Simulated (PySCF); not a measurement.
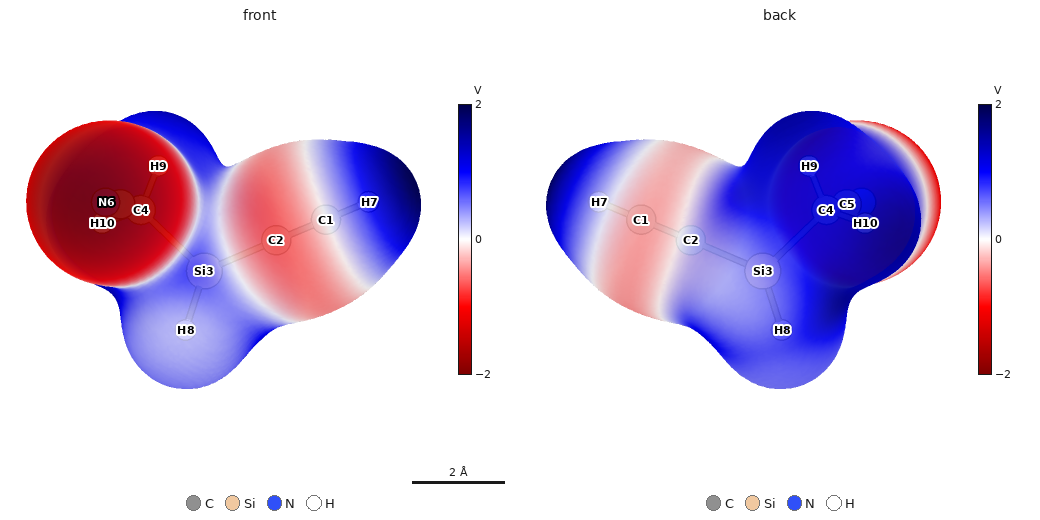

C4H4NSi (SMILES C#C[SiH]CC#N) (doublet). The molecular electrostatic potential painted on the density surface at 0.002 e/bohr³, seen from the front and from behind; red is negative and blue positive.

Geometry: GFN2-xTB.

Method: UKS B3LYP, pcH-1 on C H N Si, non-relativistic, mean-field spin-orbit, GIAO (PySCF).

```xyz
10

C     1.9624    1.6254   -1.1500
C     1.4425    0.8479   -0.3856
Si    0.7981   -0.4706    0.6981
C    -0.8709   -1.1562    0.0341
C    -1.8825   -0.2016    0.3550
N    -2.6513    0.5939    0.6533
H     2.3821    2.3390   -1.7989
H     0.7815   -0.1693    2.1219
H    -0.8294   -1.2921   -1.0475
H    -1.1236   -2.1118    0.4969
```

Which sites attract a positive test charge, and which a negative one?

A positive charge is drawn to the negative regions and a negative charge to the positive ones. The most negative region (about −1.9 V) lies over N6, the most positive (about +1.9 V) over H7. N6 is a likely acceptor of a hydrogen bond.

Time and hardware: the PySCF run behind this (10 atoms in its input) took 35 s of wall time on one thread of Arm Neoverse V1, with a peak memory of 0.66 GiB. The host was shared, so the time is rough.
